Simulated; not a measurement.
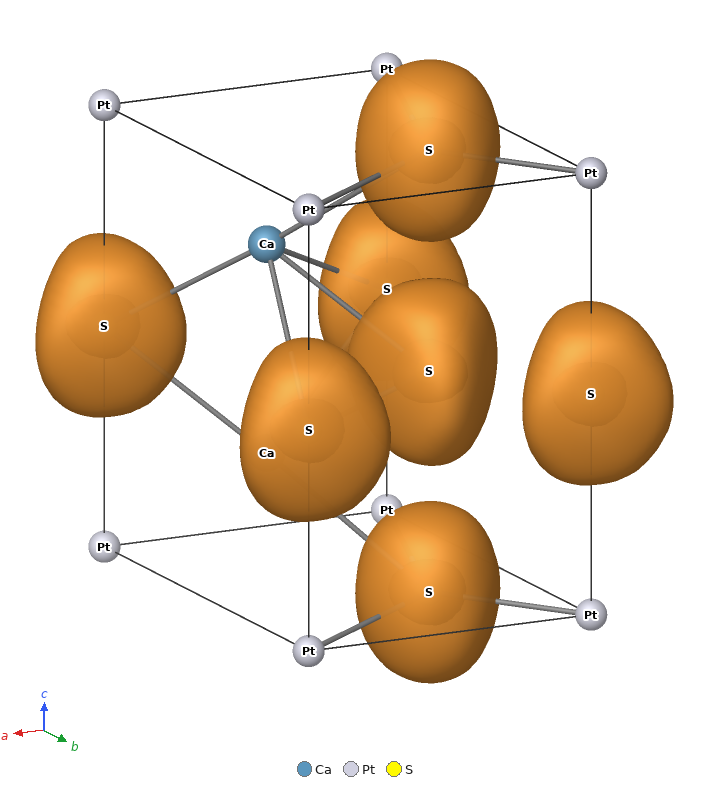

Figure 1: Ca₂PtS₃. Isosurface of the electron localisation function at 0.65 (orange), seen at an oblique angle. Only the valence region is drawn (cores and ρ < 0.01 e/Å³ removed). Sticks mark near contacts.

Space group P-6m2; a cell that goes back to a database of computed crystals (as listed there, or changed since), not necessarily the ambient phase; started from the Ce2CuGe3-187 prototype, which need not be the ambient phase.

All numbers below come from an electronic-structure code, DFT, r2SCAN+rVV10, plane waves, PAW.

In a PAW calculation such maps are meaningful between the atoms, not at the nuclei.

```
Ca Pt S
1.0
     4.25257    0.00000    0.00000
    -2.12629    3.68283    0.00000
     0.00000    0.00000    7.43785
Ca Pt S
2 1 3
Cartesian
  2.1263 1.2276 1.9599
  2.1263 1.2276 5.4780
  0.0000 0.0000 0.0000
  0.0000 0.0000 3.7189
  0.0000 2.4552 0.0000
  0.0000 2.4552 3.7189
```

What do the ELF domains correspond to?

Answer. The ELF exceeds this value in three regions wrapped around S (the valence shell of each), counted in one cell of 6 atoms. Any copies at cell faces, edges or corners count once.

Values along some short contacts:
Pt–S (2.46 Å): the ELF peaks at about 0.80 in the valence shell of S, 0.8 Å from its nucleus, and drops to about 0.20 between the two atoms. Ca–S (3.02 Å): the ELF peaks at about 0.85 in the valence shell of S, 0.8 Å from its nucleus, and drops to about 0.05 between the two atoms; a closed-shell, largely ionic contact.

Cost: the r2SCAN+rVV10 single point behind this (6 atoms in its input) took 40 s of wall time on 2 threads of Arm Neoverse V1, with a peak memory of 0.79 GiB. Command: `dft run input.yaml --threads 2 --pin off --max-ram 2211MiB --backend cpu --events-out ev --progress --plain --runs-dir out`. The host was shared with other jobs. The program was a development build.
